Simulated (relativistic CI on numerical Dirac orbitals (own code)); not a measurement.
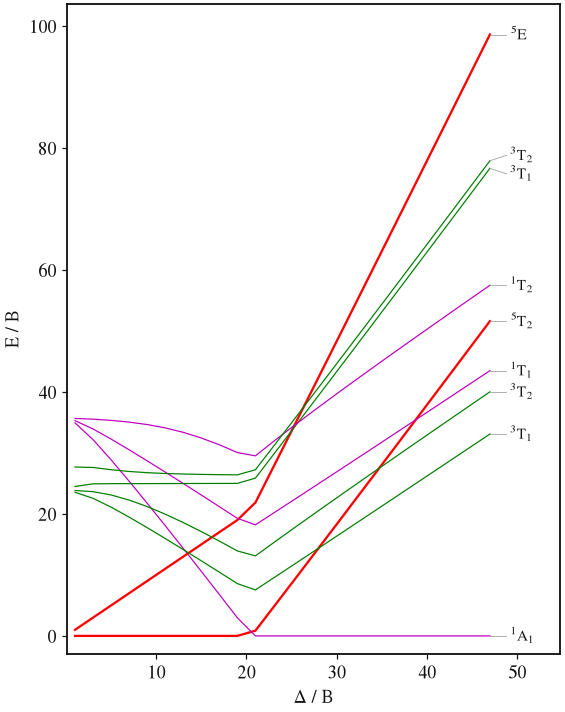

Energies of the terms of d⁶ in an octahedral field as Δ is swept, with B = 1,070 cm⁻¹, C = 5,290 cm⁻¹. Parametric ligand-field model of a d shell (Racah B and C, crystal field, no spin-orbit coupling), computed by exact diagonalisation. Parity subscripts are left off.

> Describe the ground state along the sweep.

The ground state changes: ⁵T₂ from Δ/B = 1.00, then ¹A₁ from Δ/B = 21.0. This is a change of spin, from S = 2.0 to S = 0.0, between Δ/B = 19.0 and Δ/B = 21.0. At Δ/B = 27.0 the lowest spin-allowed transitions from ¹A₁ go to ¹T₁ at 25,700 cm⁻¹ (390 nm), ¹T₂ at 38,900 cm⁻¹ (257 nm) and ¹T₂ at 53,500 cm⁻¹ (187 nm).
